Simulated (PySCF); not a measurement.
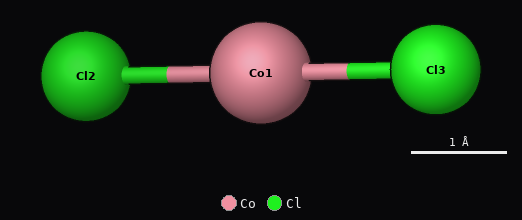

**Figure 1.** The input geometry (ball-and-stick view, seen at a tilt; atoms are numbered from 1 in the order of the input). Sticks mark near contacts.

## CoCl₂: frequency calculation

The run: frequency calculation of CoCl₂, multiplicity 4. Method and program: UKS-based wB97X, Co def2-TZVP, Cl def2-TZVP; non-relativistic Hamiltonian; density fitting (PySCF 2.14.0).

Input file:
```python
from pyscf import gto, scf, dft
mol = gto.M(atom='''
Co     0.000000     0.000000     0.000000
Cl    -0.000000     0.000000     2.081768
Cl     0.000000    -0.000000    -2.081768''',
    basis={'Co': 'def2-TZVP', 'Cl': 'def2-TZVP'},
    charge=0, spin=3)
mf = dft.UKS(mol, xc='WB97X')
mf.grids.atom_grid = (75, 302)
aux = {'Co': 'def2-universal-JKFIT', 'Cl': 'def2-universal-JKFIT'}
mf = mf.density_fit(auxbasis=aux)
mf.conv_tol = 1e-09
mf.diis_space = 10
mf.max_cycle = 60
mf.verbose = 4
mf.kernel()
```

The script is an equivalent of the set-up of the self-consistent field. The run itself was carried out by a driver, which started from the orbitals of the step before it where there was one and computed the further properties.

Hardware: 2 threads of Intel Xeon Gold (Sapphire Rapids), 64 GiB of memory available, shared host.

Command:
```bash
OMP_NUM_THREADS=2 python axn.py task.json out
```

Log:
```
init E= -2303.3259259909
  alpha nocc = 32  HOMO = -0.426748163693594  LUMO = 0.0492822396319035
  beta  nocc = 29  HOMO = -0.426021008660468  LUMO = -0.0722087321026013
  HOMO = -0.42602100866  LUMO = -0.0722087321026  gap/eV = 9.62772
cycle= 1 E= -2303.32592599091  delta_E= -3.64e-12  |g|= 4.63e-06  |ddm|= 2.45e-06
  alpha nocc = 32  HOMO = -0.426748255339799  LUMO = 0.0492817653302424
  beta  nocc = 29  HOMO = -0.426022615150776  LUMO = -0.0722108962259637
  HOMO = -0.426022615151  LUMO = -0.072210896226  gap/eV = 9.62771
Extra cycle  E= -2303.3259259909  delta_E= 1.05e-11  |g|= 8.61e-06  |ddm|= 4.41e-06
converged SCF energy = -2303.3259259909  <S^2> = 3.7622839  2S+1 = 4.0061373
```

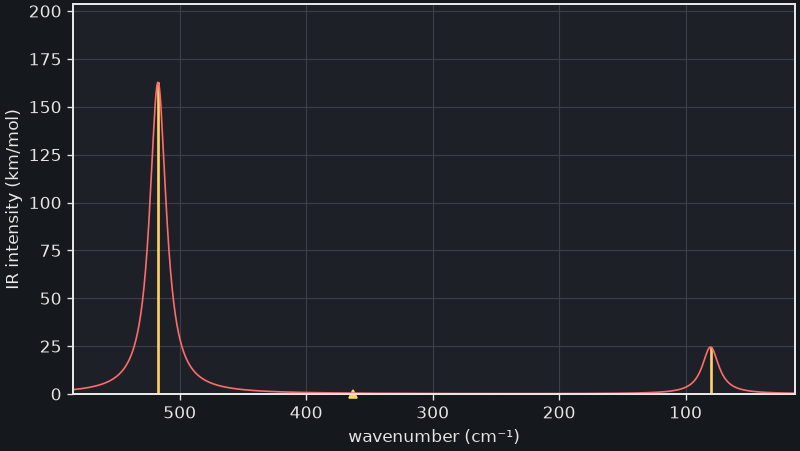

**Figure 2.** Harmonic infrared spectrum, unscaled: sticks (degenerate modes added up, dark ones marked on the axis) with a Lorentzian envelope of 16 cm⁻¹ full width, scaled to the tallest stick. 4 modes from 80 to 517 cm⁻¹, none imaginary. The strongest line is at 517 cm⁻¹ (163 km/mol). All modes, in cm⁻¹ (km/mol): 80 (12.2), 80 (12.2), 363 (0.0), 517 (163).

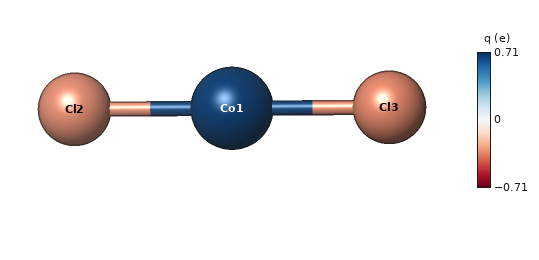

**Figure 3.** Mulliken charges, as the colour of each atom (ball-and-stick view, seen on its broad side; atoms are numbered from 1 in the order of the input). By element: Co +0.67 and Cl −0.34 e.

Summary:

| quantity | value |
| --- | --- |
| outcome | converged |
| total energy | −2303.325926 hartree |
| ⟨S²⟩ | 3.762 |
| zero-point energy | 0.002371 hartree |
| dipole moment | 0.00 D |
| wavenumbers, lowest and highest | 80 and 517 cm⁻¹ |
| wall time | 46 s (CPU time 87 s) |
| peak memory | 1.1 GiB |
